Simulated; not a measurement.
**Molecular dynamics, with input and output: GaN$_{2}$H$_{6}$BrO (part 1 of 3)**

- system: GaN$_{2}$H$_{6}$BrO
- method: RHF/def2-SVP

It belongs to a series of runs on one base structure; here: dynamics from the highest image of the converged band.

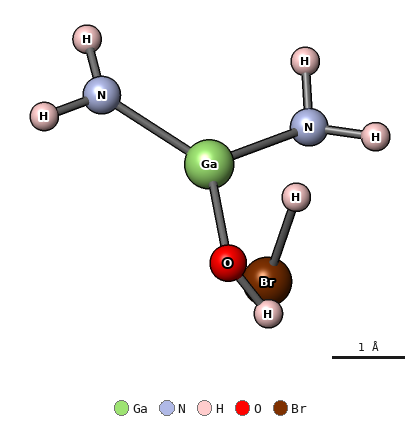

*The starting structure (ball-and-stick view, seen at a tilt). Sticks mark near contacts.*

## Key numbers

```json
{"quantity": "outcome", "value": "finished"}
{"quantity": "mean temperature over the second half", "value": "872 K"}
{"quantity": "trajectory", "value": "200 steps, 100 fs"}
{"quantity": "ensemble", "value": "nve"}
{"quantity": "temperature in the input", "value": "300.0 K"}
{"quantity": "time step", "value": "0.5 fs"}
{"quantity": "potential energy (last step)", "value": "−127412.8154 eV"}
{"quantity": "mean-field energy (last step)", "value": "−127412.8154 eV"}
{"quantity": "largest force (length of the vector) (last step)", "value": "7.128 eV/Å"}
{"quantity": "hardware", "value": "4 threads of AMD EPYC (Zen 5), 16 GiB of memory available, shared host"}
{"quantity": "wall time", "value": "2.6 min (CPU time 9.1 min)"}
{"quantity": "peak memory", "value": "0.39 GiB"}
```

## Remarks

So short a trajectory is not equilibrated.

## Input
```yaml
crystal:
  periodic: [false, false, false]
  atoms:
    - { symbol: Ga, position_ang: [-0.214454, -0.194078, 0.002867] }
    - { symbol: "N", position_ang: [-0.176828, 0.177089, 1.856282] }
    - { symbol: H, position_ang: [-0.988902, -0.085703, 2.390393] }
    - { symbol: H, position_ang: [0.638871, -0.139217, 2.355432] }
    - { symbol: O, position_ang: [1.313469, -0.177598, -0.873588] }
    - { symbol: H, position_ang: [2.023726, 0.386022, -0.612348] }
    - { symbol: "N", position_ang: [-1.75776, -0.653553, -0.795028] }
    - { symbol: H, position_ang: [-2.651508, -0.663152, -0.346669] }
    - { symbol: H, position_ang: [-1.844338, -0.747677, -1.787532] }
    - { symbol: Br, position_ang: [0.032952, 3.17911, 1.465266] }
    - { symbol: H, position_ang: [-0.092427, 1.646157, 1.818223] }
basis:
  gaussian: { orbitals: def2-SVP }
hamiltonian:
  xc: hf
md:
  timestep: 0.5
  n_steps: 200
  ensemble: nve
  temperature: 300.0
  initial_velocities: maxwell_boltzmann
  seed: 9259
```

Launched with:
```bash
dft run input.yaml --threads 4 --pin off --max-ram 5120MiB --backend cpu --events-out ev --progress --plain --runs-dir out
```

## Log
```
Engine: dft, x86_64-unknown-linux-gnu
Functional definition: HF
  exchange = exact_x
  correlation = 0
1452 factors; integrals over basis functions are off by at most 5.1e-4 eV
mean field evaluation 1: about -127406.5782 eV, gradient 4.9e1 eV
mean field evaluation 2: about -127406.6412 eV, gradient 4.9e1 eV
mean field evaluation 4: about -127411.4808 eV, gradient 3.6e0 eV
mean field evaluation 8: about -127411.5222 eV, gradient 3.3e-4 eV
mean field -127411.52215353 eV, -4682.2870765108 hartree, gradient 1.2e-5 eV, S^2 0.000000; 0 other end points of the search recorded, 0 dependent functions left out
the calculation of the forces begins
reference -127411.52215353 eV, -4682.2870765108 hartree; 47, 47 occupied and 89, 89 virtual orbitals, 1452 factors
md step     0: t =     0.00 fs  T =   300.0 K  F+E_penalty+E_count = -127411.52215353 eV  E_kin = 0.349002 eV  conserved = -127411.17315154 eV  (34 SCF iters)
these checks for a lower state are left out or cut short: starts, cluster_reference, orbital_swaps, neighbouring_geometries, increment
1452 factors; integrals over basis functions are off by at most 4.8e-4 eV
mean field evaluation 16: about -127411.5051 eV, gradient 1.6e-3 eV
mean field -127411.50512115 eV, -4682.2864505823 hartree, gradient 1.3e-5 eV, S^2 0.000000; 0 other end points of the search recorded, 0 dependent functions left out
the calculation of the forces begins
reference -127411.50512115 eV, -4682.2864505823 hartree; 47, 47 occupied and 89, 89 virtual orbitals, 1452 factors
md step     1: t =     0.50 fs  T =   285.8 K  F+E_penalty+E_count = -127411.50512115 eV  E_kin = 0.332459 eV  conserved = -127411.17266255 eV  (34 SCF iters)
[... from here on the SCF iterations and repeated set-up lines of each step are left out, up to the last step ...]
md step     2: t =     1.00 fs  T =   250.9 K  F+E_penalty+E_count = -127411.46293956 eV  E_kin = 0.291850 eV  conserved = -127411.17108996 eV  (34 SCF iters)
md step     3: t =     1.50 fs  T =   215.4 K  F+E_penalty+E_count = -127411.42002643 eV  E_kin = 0.250619 eV  conserved = -127411.16940747 eV  (34 SCF iters)
md step     4: t =     2.00 fs  T =   200.3 K  F+E_penalty+E_count = -127411.40189553 eV  E_kin = 0.233017 eV  conserved = -127411.16887881 eV  (34 SCF iters)
md step     5: t =     2.50 fs  T =   212.2 K  F+E_penalty+E_count = -127411.41663980 eV  E_kin = 0.246811 eV  conserved = -127411.16982890 eV  (34 SCF iters)
md step     6: t =     3.00 fs  T =   239.6 K  F+E_penalty+E_count = -127411.45011033 eV  E_kin = 0.278750 eV  conserved = -127411.17136037 eV  (34 SCF iters)
md step     7: t =     3.50 fs  T =   263.3 K  F+E_penalty+E_count = -127411.47874381 eV  E_kin = 0.306351 eV  conserved = -127411.17239260 eV  (34 SCF iters)
md step     8: t =     4.00 fs  T =   269.3 K  F+E_penalty+E_count = -127411.48582281 eV  E_kin = 0.313304 eV  conserved = -127411.17251833 eV  (34 SCF iters)
md step     9: t =     4.50 fs  T =   254.9 K  F+E_penalty+E_count = -127411.46846631 eV  E_kin = 0.296543 eV  conserved = -127411.17192368 eV  (34 SCF iters)
md step    10: t =     5.00 fs  T =   227.4 K  F+E_penalty+E_count = -127411.43546668 eV  E_kin = 0.264494 eV  conserved = -127411.17097281 eV  (34 SCF iters)
md step    11: t =     5.50 fs  T =   199.1 K  F+E_penalty+E_count = -127411.40169016 eV  E_kin = 0.231679 eV  conserved = -127411.17001111 eV  (34 SCF iters)
md step    12: t =     6.00 fs  T =   183.1 K  F+E_penalty+E_count = -127411.38232318 eV  E_kin = 0.212953 eV  conserved = -127411.16936974 eV  (34 SCF iters)
md step    13: t =     6.50 fs  T =   187.4 K  F+E_penalty+E_count = -127411.38738031 eV  E_kin = 0.218029 eV  conserved = -127411.16935118 eV  (34 SCF iters)
md step    14: t =     7.00 fs  T =   212.3 K  F+E_penalty+E_count = -127411.41702051 eV  E_kin = 0.246947 eV  conserved = -127411.17007380 eV  (34 SCF iters)
md step    15: t =     7.50 fs  T =   248.2 K  F+E_penalty+E_count = -127411.46005561 eV  E_kin = 0.288786 eV  conserved = -127411.17126938 eV  (34 SCF iters)
md step    16: t =     8.00 fs  T =   280.4 K  F+E_penalty+E_count = -127411.49846270 eV  E_kin = 0.326195 eV  conserved = -127411.17226783 eV  (34 SCF iters)
md step    17: t =     8.50 fs  T =   296.9 K  F+E_penalty+E_count = -127411.51774828 eV  E_kin = 0.345401 eV  conserved = -127411.17234679 eV  (34 SCF iters)
md step    18: t =     9.00 fs  T =   297.6 K  F+E_penalty+E_count = -127411.51758438 eV  E_kin = 0.346220 eV  conserved = -127411.17136419 eV  (33 SCF iters)
md step    19: t =     9.50 fs  T =   295.1 K  F+E_penalty+E_count = -127411.51339512 eV  E_kin = 0.343261 eV  conserved = -127411.17013427 eV  (33 SCF iters)
md step    20: t =    10.00 fs  T =   304.5 K  F+E_penalty+E_count = -127411.52410531 eV  E_kin = 0.354262 eV  conserved = -127411.16984337 eV  (36 SCF iters)
md step    21: t =    10.50 fs  T =   330.2 K  F+E_penalty+E_count = -127411.55498437 eV  E_kin = 0.384105 eV  conserved = -127411.17087981 eV  (32 SCF iters)
md step    22: t =    11.00 fs  T =   360.5 K  F+E_penalty+E_count = -127411.59192715 eV  E_kin = 0.419367 eV  conserved = -127411.17256063 eV  (32 SCF iters)
md step    23: t =    11.50 fs  T =   376.0 K  F+E_penalty+E_count = -127411.61128644 eV  E_kin = 0.437374 eV  conserved = -127411.17391238 eV  (32 SCF iters)
md step    24: t =    12.00 fs  T =   361.4 K  F+E_penalty+E_count = -127411.59466491 eV  E_kin = 0.420413 eV  conserved = -127411.17425180 eV  (33 SCF iters)
md step    25: t =    12.50 fs  T =   315.0 K  F+E_penalty+E_count = -127411.53966951 eV  E_kin = 0.366427 eV  conserved = -127411.17324268 eV  (33 SCF iters)
md step    26: t =    13.00 fs  T =   252.2 K  F+E_penalty+E_count = -127411.46451820 eV  E_kin = 0.293397 eV  conserved = -127411.17112070 eV  (34 SCF iters)
md step    27: t =    13.50 fs  T =   201.3 K  F+E_penalty+E_count = -127411.40321236 eV  E_kin = 0.234178 eV  conserved = -127411.16903399 eV  (34 SCF iters)
md step    28: t =    14.00 fs  T =   188.6 K  F+E_penalty+E_count = -127411.38786050 eV  E_kin = 0.219407 eV  conserved = -127411.16845375 eV  (34 SCF iters)
md step    29: t =    14.50 fs  T =   221.6 K  F+E_penalty+E_count = -127411.42752742 eV  E_kin = 0.257800 eV  conserved = -127411.16972781 eV  (34 SCF iters)
md step    30: t =    15.00 fs  T =   284.9 K  F+E_penalty+E_count = -127411.50317489 eV  E_kin = 0.331401 eV  conserved = -127411.17177435 eV  (34 SCF iters)
md step    31: t =    15.50 fs  T =   351.9 K  F+E_penalty+E_count = -127411.58276812 eV  E_kin = 0.409395 eV  conserved = -127411.17337330 eV  (34 SCF iters)
md step    32: t =    16.00 fs  T =   400.2 K  F+E_penalty+E_count = -127411.63954892 eV  E_kin = 0.465524 eV  conserved = -127411.17402511 eV  (34 SCF iters)
md step    33: t =    16.50 fs  T =   418.8 K  F+E_penalty+E_count = -127411.66092336 eV  E_kin = 0.487234 eV  conserved = -127411.17368902 eV  (32 SCF iters)
md step    34: t =    17.00 fs  T =   410.3 K  F+E_penalty+E_count = -127411.64992977 eV  E_kin = 0.477357 eV  conserved = -127411.17257252 eV  (33 SCF iters)
md step    35: t =    17.50 fs  T =   387.2 K  F+E_penalty+E_count = -127411.62179333 eV  E_kin = 0.450466 eV  conserved = -127411.17132750 eV  (33 SCF iters)
md step    36: t =    18.00 fs  T =   363.7 K  F+E_penalty+E_count = -127411.59388712 eV  E_kin = 0.423126 eV  conserved = -127411.17076066 eV  (33 SCF iters)
md step    37: t =    18.50 fs  T =   346.4 K  F+E_penalty+E_count = -127411.57401151 eV  E_kin = 0.403009 eV  conserved = -127411.17100267 eV  (33 SCF iters)
md step    38: t =    19.00 fs  T =   332.6 K  F+E_penalty+E_count = -127411.55833115 eV  E_kin = 0.386913 eV  conserved = -127411.17141829 eV  (34 SCF iters)
md step    39: t =    19.50 fs  T =   317.0 K  F+E_penalty+E_count = -127411.54018404 eV  E_kin = 0.368745 eV  conserved = -127411.17143896 eV  (34 SCF iters)
md step    40: t =    20.00 fs  T =   298.7 K  F+E_penalty+E_count = -127411.51850002 eV  E_kin = 0.347448 eV  conserved = -127411.17105241 eV  (34 SCF iters)
md step    41: t =    20.50 fs  T =   281.9 K  F+E_penalty+E_count = -127411.49847714 eV  E_kin = 0.327914 eV  conserved = -127411.17056328 eV  (35 SCF iters)
md step    42: t =    21.00 fs  T =   272.5 K  F+E_penalty+E_count = -127411.48726190 eV  E_kin = 0.317020 eV  conserved = -127411.17024219 eV  (35 SCF iters)
md step    43: t =    21.50 fs  T =   274.6 K  F+E_penalty+E_count = -127411.48970126 eV  E_kin = 0.319487 eV  conserved = -127411.17021445 eV  (34 SCF iters)
md step    44: t =    22.00 fs  T =   288.6 K  F+E_penalty+E_count = -127411.50620335 eV  E_kin = 0.335722 eV  conserved = -127411.17048167 eV  (34 SCF iters)
md step    45: t =    22.50 fs  T =   310.9 K  F+E_penalty+E_count = -127411.53263213 eV  E_kin = 0.361684 eV  conserved = -127411.17094809 eV  (34 SCF iters)
md step    46: t =    23.00 fs  T =   335.6 K  F+E_penalty+E_count = -127411.56185879 eV  E_kin = 0.390421 eV  conserved = -127411.17143757 eV  (34 SCF iters)
md step    47: t =    23.50 fs  T =   356.7 K  F+E_penalty+E_count = -127411.58664284 eV  E_kin = 0.414918 eV  conserved = -127411.17172469 eV  (34 SCF iters)
md step    48: t =    24.00 fs  T =   371.0 K  F+E_penalty+E_count = -127411.60324921 eV  E_kin = 0.431644 eV  conserved = -127411.17160546 eV  (34 SCF iters)
md step    49: t =    24.50 fs  T =   381.2 K  F+E_penalty+E_count = -127411.61455263 eV  E_kin = 0.443501 eV  conserved = -127411.17105140 eV  (34 SCF iters)
md step    50: t =    25.00 fs  T =   395.1 K  F+E_penalty+E_count = -127411.63010194 eV  E_kin = 0.459649 eV  conserved = -127411.17045341 eV  (34 SCF iters)
md step    51: t =    25.50 fs  T =   420.4 K  F+E_penalty+E_count = -127411.65974679 eV  E_kin = 0.489111 eV  conserved = -127411.17063596 eV  (34 SCF iters)
md step    52: t =    26.00 fs  T =   455.0 K  F+E_penalty+E_count = -127411.70152179 eV  E_kin = 0.529370 eV  conserved = -127411.17215184 eV  (33 SCF iters)
md step    53: t =    26.50 fs  T =   481.3 K  F+E_penalty+E_count = -127411.73432560 eV  E_kin = 0.559944 eV  conserved = -127411.17438124 eV  (33 SCF iters)
md step    54: t =    27.00 fs  T =   474.4 K  F+E_penalty+E_count = -127411.72761253 eV  E_kin = 0.551881 eV  conserved = -127411.17573114 eV  (33 SCF iters)
md step    55: t =    27.50 fs  T =   421.2 K  F+E_penalty+E_count = -127411.66489377 eV  E_kin = 0.490050 eV  conserved = -127411.17484374 eV  (33 SCF iters)
md step    56: t =    28.00 fs  T =   336.6 K  F+E_penalty+E_count = -127411.56335091 eV  E_kin = 0.391628 eV  conserved = -127411.17172243 eV  (33 SCF iters)
md step    57: t =    28.50 fs  T =   261.5 K  F+E_penalty+E_count = -127411.47241144 eV  E_kin = 0.304183 eV  conserved = -127411.16822836 eV  (34 SCF iters)
md step    58: t =    29.00 fs  T =   239.1 K  F+E_penalty+E_count = -127411.44516959 eV  E_kin = 0.278159 eV  conserved = -127411.16701082 eV  (34 SCF iters)
md step    59: t =    29.50 fs  T =   284.6 K  F+E_penalty+E_count = -127411.50004494 eV  E_kin = 0.331142 eV  conserved = -127411.16890260 eV  (34 SCF iters)
md step    60: t =    30.00 fs  T =   375.3 K  F+E_penalty+E_count = -127411.60870780 eV  E_kin = 0.436592 eV  conserved = -127411.17211581 eV  (34 SCF iters)
md step    61: t =    30.50 fs  T =   469.6 K  F+E_penalty+E_count = -127411.72087821 eV  E_kin = 0.546338 eV  conserved = -127411.17453987 eV  (34 SCF iters)
md step    62: t =    31.00 fs  T =   533.0 K  F+E_penalty+E_count = -127411.79561496 eV  E_kin = 0.620110 eV  conserved = -127411.17550533 eV  (34 SCF iters)
md step    63: t =    31.50 fs  T =   548.8 K  F+E_penalty+E_count = -127411.81368247 eV  E_kin = 0.638395 eV  conserved = -127411.17528740 eV  (36 SCF iters)
md step    64: t =    32.00 fs  T =   517.0 K  F+E_penalty+E_count = -127411.77554845 eV  E_kin = 0.601407 eV  conserved = -127411.17414167 eV  (34 SCF iters)
md step    65: t =    32.50 fs  T =   451.9 K  F+E_penalty+E_count = -127411.69786909 eV  E_kin = 0.525656 eV  conserved = -127411.17221308 eV  (35 SCF iters)
md step    66: t =    33.00 fs  T =   378.3 K  F+E_penalty+E_count = -127411.61018791 eV  E_kin = 0.440117 eV  conserved = -127411.17007127 eV  (35 SCF iters)
md step    67: t =    33.50 fs  T =   323.4 K  F+E_penalty+E_count = -127411.54507347 eV  E_kin = 0.376227 eV  conserved = -127411.16884632 eV  (34 SCF iters)
md step    68: t =    34.00 fs  T =   302.3 K  F+E_penalty+E_count = -127411.52097017 eV  E_kin = 0.351680 eV  conserved = -127411.16929043 eV  (34 SCF iters)
md step    69: t =    34.50 fs  T =   309.9 K  F+E_penalty+E_count = -127411.53137728 eV  E_kin = 0.360567 eV  conserved = -127411.17081055 eV  (34 SCF iters)
md step    70: t =    35.00 fs  T =   327.8 K  F+E_penalty+E_count = -127411.55340661 eV  E_kin = 0.381393 eV  conserved = -127411.17201346 eV  (34 SCF iters)
md step    71: t =    35.50 fs  T =   340.4 K  F+E_penalty+E_count = -127411.56811274 eV  E_kin = 0.396046 eV  conserved = -127411.17206702 eV  (34 SCF iters)
md step    72: t =    36.00 fs  T =   345.8 K  F+E_penalty+E_count = -127411.57341437 eV  E_kin = 0.402228 eV  conserved = -127411.17118649 eV  (34 SCF iters)
md step    73: t =    36.50 fs  T =   353.8 K  F+E_penalty+E_count = -127411.58173777 eV  E_kin = 0.411587 eV  conserved = -127411.17015127 eV  (35 SCF iters)
md step    74: t =    37.00 fs  T =   377.3 K  F+E_penalty+E_count = -127411.60863597 eV  E_kin = 0.438925 eV  conserved = -127411.16971131 eV  (34 SCF iters)
md step    75: t =    37.50 fs  T =   422.0 K  F+E_penalty+E_count = -127411.66128981 eV  E_kin = 0.490981 eV  conserved = -127411.17030832 eV  (33 SCF iters)
md step    76: t =    38.00 fs  T =   481.1 K  F+E_penalty+E_count = -127411.73165502 eV  E_kin = 0.559646 eV  conserved = -127411.17200948 eV  (34 SCF iters)
md step    77: t =    38.50 fs  T =   534.1 K  F+E_penalty+E_count = -127411.79578214 eV  E_kin = 0.621387 eV  conserved = -127411.17439492 eV  (34 SCF iters)
md step    78: t =    39.00 fs  T =   554.2 K  F+E_penalty+E_count = -127411.82109513 eV  E_kin = 0.644764 eV  conserved = -127411.17633130 eV  (33 SCF iters)
md step    79: t =    39.50 fs  T =   522.7 K  F+E_penalty+E_count = -127411.78418131 eV  E_kin = 0.608055 eV  conserved = -127411.17612601 eV  (34 SCF iters)
md step    80: t =    40.00 fs  T =   448.7 K  F+E_penalty+E_count = -127411.69496563 eV  E_kin = 0.522019 eV  conserved = -127411.17294658 eV  (34 SCF iters)
md step    81: t =    40.50 fs  T =   375.6 K  F+E_penalty+E_count = -127411.60572183 eV  E_kin = 0.436915 eV  conserved = -127411.16880647 eV  (34 SCF iters)
md step    82: t =    41.00 fs  T =   354.3 K  F+E_penalty+E_count = -127411.57965004 eV  E_kin = 0.412207 eV  conserved = -127411.16744287 eV  (34 SCF iters)
md step    83: t =    41.50 fs  T =   402.3 K  F+E_penalty+E_count = -127411.63790793 eV  E_kin = 0.468050 eV  conserved = -127411.16985775 eV  (34 SCF iters)
md step    84: t =    42.00 fs  T =   491.0 K  F+E_penalty+E_count = -127411.74465626 eV  E_kin = 0.571195 eV  conserved = -127411.17346164 eV  (34 SCF iters)
md step    85: t =    42.50 fs  T =   573.2 K  F+E_penalty+E_count = -127411.84254330 eV  E_kin = 0.666830 eV  conserved = -127411.17571286 eV  (37 SCF iters)
md step    86: t =    43.00 fs  T =   614.8 K  F+E_penalty+E_count = -127411.89122800 eV  E_kin = 0.715199 eV  conserved = -127411.17602919 eV  (34 SCF iters)
md step    87: t =    43.50 fs  T =   605.5 K  F+E_penalty+E_count = -127411.87940529 eV  E_kin = 0.704417 eV  conserved = -127411.17498818 eV  (34 SCF iters)
md step    88: t =    44.00 fs  T =   554.4 K  F+E_penalty+E_count = -127411.81830140 eV  E_kin = 0.644990 eV  conserved = -127411.17331130 eV  (34 SCF iters)
md step    89: t =    44.50 fs  T =   481.0 K  F+E_penalty+E_count = -127411.73107132 eV  E_kin = 0.559530 eV  conserved = -127411.17154140 eV  (34 SCF iters)
md step    90: t =    45.00 fs  T =   407.3 K  F+E_penalty+E_count = -127411.64390204 eV  E_kin = 0.473829 eV  conserved = -127411.17007302 eV  (34 SCF iters)
md step    91: t =    45.50 fs  T =   352.5 K  F+E_penalty+E_count = -127411.57921785 eV  E_kin = 0.410043 eV  conserved = -127411.16917493 eV  (35 SCF iters)
md step    92: t =    46.00 fs  T =   328.4 K  F+E_penalty+E_count = -127411.55098144 eV  E_kin = 0.382025 eV  conserved = -127411.16895661 eV  (34 SCF iters)
md step    93: t =    46.50 fs  T =   338.1 K  F+E_penalty+E_count = -127411.56265382 eV  E_kin = 0.393291 eV  conserved = -127411.16936273 eV  (34 SCF iters)
md step    94: t =    47.00 fs  T =   376.3 K  F+E_penalty+E_count = -127411.60795428 eV  E_kin = 0.437750 eV  conserved = -127411.17020397 eV  (34 SCF iters)
md step    95: t =    47.50 fs  T =   432.2 K  F+E_penalty+E_count = -127411.67398651 eV  E_kin = 0.502802 eV  conserved = -127411.17118436 eV  (34 SCF iters)
md step    96: t =    48.00 fs  T =   493.5 K  F+E_penalty+E_count = -127411.74612097 eV  E_kin = 0.574134 eV  conserved = -127411.17198678 eV  (34 SCF iters)
md step    97: t =    48.50 fs  T =   550.5 K  F+E_penalty+E_count = -127411.81294595 eV  E_kin = 0.640405 eV  conserved = -127411.17254121 eV  (34 SCF iters)
md step    98: t =    49.00 fs  T =   596.5 K  F+E_penalty+E_count = -127411.86720838 eV  E_kin = 0.693935 eV  conserved = -127411.17327356 eV  (34 SCF iters)
md step    99: t =    49.50 fs  T =   623.4 K  F+E_penalty+E_count = -127411.89982478 eV  E_kin = 0.725185 eV  conserved = -127411.17463951 eV  (34 SCF iters)
md step   100: t =    50.00 fs  T =   617.6 K  F+E_penalty+E_count = -127411.89441371 eV  E_kin = 0.718490 eV  conserved = -127411.17592418 eV  (33 SCF iters)
md step   101: t =    50.50 fs  T =   570.2 K  F+E_penalty+E_count = -127411.83845458 eV  E_kin = 0.663307 eV  conserved = -127411.17514765 eV  (33 SCF iters)
md step   102: t =    51.00 fs  T =   497.3 K  F+E_penalty+E_count = -127411.75010145 eV  E_kin = 0.578556 eV  conserved = -127411.17154542 eV  (34 SCF iters)
md step   103: t =    51.50 fs  T =   444.9 K  F+E_penalty+E_count = -127411.68550535 eV  E_kin = 0.517546 eV  conserved = -127411.16795909 eV  (34 SCF iters)
```
